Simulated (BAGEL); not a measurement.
**Si2NH6Cl (SMILES N[SiH]([SiH3])Cl): a chain of runs**

Wanted: the energy (HF/def2-SVP), then a single-point energy (NEVPT2(2,2)/def2-SVP) of Si2NH6Cl. 

The calculation is run with BAGEL 1.2.2.

**1. Starting point**

Si2NH6Cl: 10 atoms, total charge 0, spin state singlet. SMILES: `N[SiH]([SiH3])Cl`. The N1–Si2 distance was set to 3.241 Å, away from the relaxed value. At this shape the atoms don't form one bonded unit as the SMILES string has it.

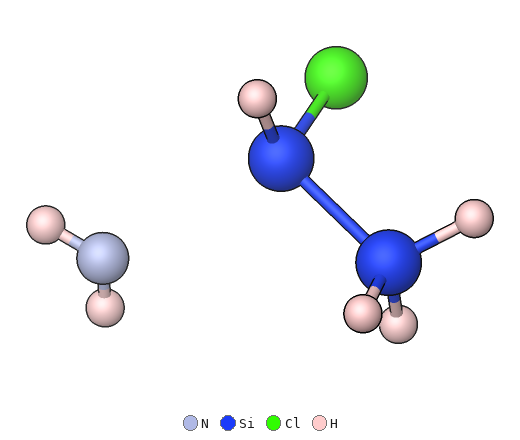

The structure, seen from a chosen angle (nitrogen light blue, silicon blue, chlorine green, hydrogen pink).

**2. A single-point energy at HF/def2-SVP (density fitting with svp-jkfit) (run 1)**

File calc.json:

```json
{ "bagel": [

{
  "title": "molecule",
  "basis": "svp",
  "df_basis": "svp-jkfit",
  "angstrom": false,
  "geometry": [
    { "atom": "N", "xyz": [ -1.64581728,  5.84831496, -0.29160553 ] },
    { "atom": "Si", "xyz": [ -0.16761871,  0.04610932, -1.57735440 ] },
    { "atom": "Si", "xyz": [  1.28123431, -1.94792969,  2.08550175 ] },
    { "atom": "Cl", "xyz": [ -3.15508674, -2.14635093, -2.90715467 ] },
    { "atom": "H", "xyz": [ -2.71615816,  6.25819656,  1.22867914 ] },
    { "atom": "H", "xyz": [ -1.94288223,  7.09912468, -1.69737279 ] },
    { "atom": "H", "xyz": [  1.68015550,  0.11338357, -3.68156444 ] },
    { "atom": "H", "xyz": [  1.64821913, -4.69143408,  1.61590481 ] },
    { "atom": "H", "xyz": [ -0.63513695, -1.61344817,  4.11865809 ] },
    { "atom": "H", "xyz": [  3.70934341, -0.81749552,  2.93928001 ] }
  ]
},
{
  "title": "hf"
},
{
  "title": "print",
  "file": "orbitals.molden",
  "orbitals": true
}

]}
```

Run with:

```bash
BAGEL_NUM_THREADS=1 BAGEL calc.json > calc.out
```

What it wrote:

```text
* using 1 threads per process

  ===============================================================
  ===============================================================

  *** Geometry ***

  { "atom" : "N", "xyz" : [     -1.645817,      5.848315,     -0.291606 ] },
  { "atom" : "Si", "xyz" : [     -0.167619,      0.046109,     -1.577354 ] },
  { "atom" : "Si", "xyz" : [      1.281234,     -1.947930,      2.085502 ] },
  { "atom" : "Cl", "xyz" : [     -3.155087,     -2.146351,     -2.907155 ] },
  { "atom" : "H", "xyz" : [     -2.716158,      6.258197,      1.228679 ] },
  { "atom" : "H", "xyz" : [     -1.942882,      7.099125,     -1.697373 ] },
  { "atom" : "H", "xyz" : [      1.680155,      0.113384,     -3.681564 ] },
  { "atom" : "H", "xyz" : [      1.648219,     -4.691434,      1.615905 ] },
  { "atom" : "H", "xyz" : [     -0.635137,     -1.613448,      4.118658 ] },
  { "atom" : "H", "xyz" : [      3.709343,     -0.817496,      2.939280 ] },

  Number of auxiliary basis functions:      569

  Since a DF basis is specified, we compute 2- and 3-index integrals:
    o Being stored without compression. Storage requirement is 0.044 GB

  Number of basis functions:       98
  Number of electrons      :       58

    * METHOD: MOLECULE                             0.38

  *** RHF ***

  === Nuclear Repulsion ===
   243.6552367767

      * DIIS with orbital gradients will be used.

  === RHF iteration (svp) ===
      0      -1094.43145234          0.01903330           0.13
      1      -1093.94658172          0.02899867           0.15
      2      -1094.73409218          0.00587717           0.13
      3      -1094.77529396          0.00129524           0.13
      4      -1094.78041565          0.00117074           0.12
      5      -1094.78209230          0.00068377           0.13
      6      -1094.78280165          0.00012112           0.13
      7      -1094.78286851          0.00008116           0.13
      8      -1094.78289437          0.00005888           0.13
      9      -1094.78292360          0.00003039           0.12
     10      -1094.78293317          0.00001092           0.17
     11      -1094.78293419          0.00000552           0.13
     12      -1094.78293431          0.00000256           0.12
     13      -1094.78293431          0.00000084           0.12
     14      -1094.78293432          0.00000029           0.12
     15      -1094.78293432          0.00000008           0.12
     16      -1094.78293432          0.00000004           0.12
     17      -1094.78293432          0.00000002           0.13
     18      -1094.78293432          0.00000001           0.12
     19      -1094.78293432          0.00000001           0.12
    * SCF iteration converged.

    * Permanent dipole moment:
           (   -0.503957,     0.870281,    -0.102481) a.u.

    * METHOD: HF                                   2.83

    * METHOD: PRINT                                0.04

  ===============================================================
```

Run time: 3.9 s. Hardware: 1 thread of AMD EPYC 7R43 (Zen 3), shared host; peak memory 0.16 GiB.

**3. A single-point energy at NEVPT2(2,2)/def2-SVP (density fitting with svp-jkfit) (run 2)**

File nevpt2.json:

```json
{ "bagel" : [

{
  "title" : "molecule",
  "basis" : "svp",
  "df_basis" : "svp-jkfit",
  "angstrom" : false,
  "geometry" : [
    { "atom" : "N", "xyz" : [    -1.64581728,     5.84831496,    -0.29160553 ] },
    { "atom" : "Si", "xyz" : [    -0.16761871,     0.04610932,    -1.57735440 ] },
    { "atom" : "Si", "xyz" : [     1.28123431,    -1.94792969,     2.08550175 ] },
    { "atom" : "Cl", "xyz" : [    -3.15508674,    -2.14635093,    -2.90715467 ] },
    { "atom" : "H", "xyz" : [    -2.71615816,     6.25819656,     1.22867914 ] },
    { "atom" : "H", "xyz" : [    -1.94288223,     7.09912468,    -1.69737279 ] },
    { "atom" : "H", "xyz" : [     1.68015550,     0.11338357,    -3.68156444 ] },
    { "atom" : "H", "xyz" : [     1.64821913,    -4.69143408,     1.61590481 ] },
    { "atom" : "H", "xyz" : [    -0.63513695,    -1.61344817,     4.11865809 ] },
    { "atom" : "H", "xyz" : [     3.70934341,    -0.81749552,     2.93928001 ] }
  ]
},

{ "title" : "hf" },

{ "title" : "nevpt2", "nstate" : 1, "nact" : 2, "nclosed" : 28, "active" : [28, 30], "maxiter" : 200, "natocc" : true, "ncore" : 16 },

{ "title" : "print", "file" : "orbitals.molden", "orbitals" : true }

]}
```

Run with:

```bash
BAGEL_NUM_THREADS=1 BAGEL nevpt2.json > nevpt2.out
```

What it wrote:

```text
* using 1 threads per process

  ===============================================================
  ===============================================================

  *** Geometry ***

  { "atom" : "N", "xyz" : [     -1.645817,      5.848315,     -0.291606 ] },
  { "atom" : "Si", "xyz" : [     -0.167619,      0.046109,     -1.577354 ] },
  { "atom" : "Si", "xyz" : [      1.281234,     -1.947930,      2.085502 ] },
  { "atom" : "Cl", "xyz" : [     -3.155087,     -2.146351,     -2.907155 ] },
  { "atom" : "H", "xyz" : [     -2.716158,      6.258197,      1.228679 ] },
  { "atom" : "H", "xyz" : [     -1.942882,      7.099125,     -1.697373 ] },
  { "atom" : "H", "xyz" : [      1.680155,      0.113384,     -3.681564 ] },
  { "atom" : "H", "xyz" : [      1.648219,     -4.691434,      1.615905 ] },
  { "atom" : "H", "xyz" : [     -0.635137,     -1.613448,      4.118658 ] },
  { "atom" : "H", "xyz" : [      3.709343,     -0.817496,      2.939280 ] },

  Number of auxiliary basis functions:      569

  Since a DF basis is specified, we compute 2- and 3-index integrals:
    o Being stored without compression. Storage requirement is 0.044 GB

  Number of basis functions:       98
  Number of electrons      :       58

    * METHOD: MOLECULE                             0.37

  *** RHF ***

  === Nuclear Repulsion ===
   243.6552367767

      * DIIS with orbital gradients will be used.

  === RHF iteration (svp) ===
      0      -1094.43145234          0.01903330           0.13
      1      -1093.94658172          0.02899867           0.14
      2      -1094.73409218          0.00587717           0.13
      3      -1094.77529396          0.00129524           0.12
      4      -1094.78041565          0.00117074           0.12
      5      -1094.78209230          0.00068377           0.12
      6      -1094.78280165          0.00012112           0.12
      7      -1094.78286851          0.00008116           0.12
      8      -1094.78289437          0.00005888           0.13
      9      -1094.78292360          0.00003039           0.12
     10      -1094.78293317          0.00001092           0.17
     11      -1094.78293419          0.00000552           0.15
     12      -1094.78293431          0.00000256           0.13
     13      -1094.78293431          0.00000084           0.13
     14      -1094.78293432          0.00000029           0.13
     15      -1094.78293432          0.00000008           0.13
     16      -1094.78293432          0.00000004           0.13
     17      -1094.78293432          0.00000002           0.13
     18      -1094.78293432          0.00000001           0.13
     19      -1094.78293432          0.00000001           0.13
    * SCF iteration converged.

    * Permanent dipole moment:
           (   -0.503957,     0.870281,    -0.102481) a.u.

    * METHOD: HF                                   2.88

    * freezing 16 orbitals
  ---------------------------
      CASSCF calculation
  ---------------------------

    ==== Active orbitals : =====
         Orbital 28
         Orbital 30
    ============================

    * nstate   :      1
    * nclosed  :     28
    * nact     :      2
    * nvirt    :     68
  === CASSCF iteration (svp) ===

    * Using the second-order algorithm

      0  0     -1094.78427025     5.80e-04      0.04

      1  0     -1094.81003379     2.23e-03      0.72

      2  0     -1094.85034760     4.24e-03      0.80

      3  0     -1094.87088991     2.58e-03      0.76

      4  0     -1094.87857289     1.46e-03      0.67

      5  0     -1094.88042590     6.28e-04      0.76

      6  0     -1094.88083986     2.87e-04      0.69

      7  0     -1094.88092930     1.31e-04      0.68

      8  0     -1094.88094845     6.00e-05      0.67

      9  0     -1094.88095254     2.76e-05      0.69

     10  0     -1094.88095341     1.27e-05      0.71

     11  0     -1094.88095360     5.88e-06      0.70

     12  0     -1094.88095364     2.71e-06      0.67

     13  0     -1094.88095364     1.25e-06      0.70

     14  0     -1094.88095365     5.79e-07      0.66

     15  0     -1094.88095365     2.67e-07      0.69

     16  0     -1094.88095365     1.23e-07      0.65

     17  0     -1094.88095365     5.70e-08      0.64

     18  0     -1094.88095365     2.63e-08      0.57

     19  0     -1094.88095365     1.22e-08      0.56

     20  0     -1094.88095365     5.60e-09      0.51

    * Second-order optimization converged. *

     guess   0:   closed 1.                   open ..

  === FCI iteration ===

      0  0     -1094.75575836     8.75e-02      0.00
      1  0     -1094.87612126     1.96e-02      0.00
      2  0 *   -1094.88095365     7.44e-17      0.00

     * ci vector, state   0, <S^2> = 0.0000
       2.     0.8082541507
       .2    -0.5888337863

  === DF-NEVPT2 calculation ===

    * 3-index integral transformation done
    * assembly done

      NEVPT2 correlation energy:   -0.4641545280      0.24

          (+0)     -0.3829572274
          (+0)'    -0.0133678444
          (+1)     -0.0154499079
          (+1)'    -0.0000000000
          (+2)     -0.0001075905
          (-1)     -0.0518711343
          (-1)'     0.0000000000
          (-2)     -0.0004008234

      NEVPT2 total energy:       -1095.3451081740

    * METHOD: NEVPT2                              14.34

    * METHOD: PRINT                                0.04

  ===============================================================
```

Run time: 18 s. Hardware: 1 thread of AMD EPYC 7R43 (Zen 3), shared host; peak memory 0.17 GiB.

**4. Results**

| quantity | value |
| --- | --- |
| run 1, HF/def2-SVP: total energy | -1094.78293 Eh |
| run 1, HF/def2-SVP: dipole moment | 2.57 D |
| run 1, HF/def2-SVP: HOMO energy | -7.69 eV |
| run 1, HF/def2-SVP: LUMO energy | -0.60 eV |
| run 1, HF/def2-SVP: HOMO–LUMO gap | 7.09 eV |
| run 2, NEVPT2(2,2)/def2-SVP: total energy | -1095.34511 Eh |

One bond (run 1, HF/def2-SVP) is far stretched, which a spin-restricted single reference describes badly; a broken-symmetry solution may lie lower.
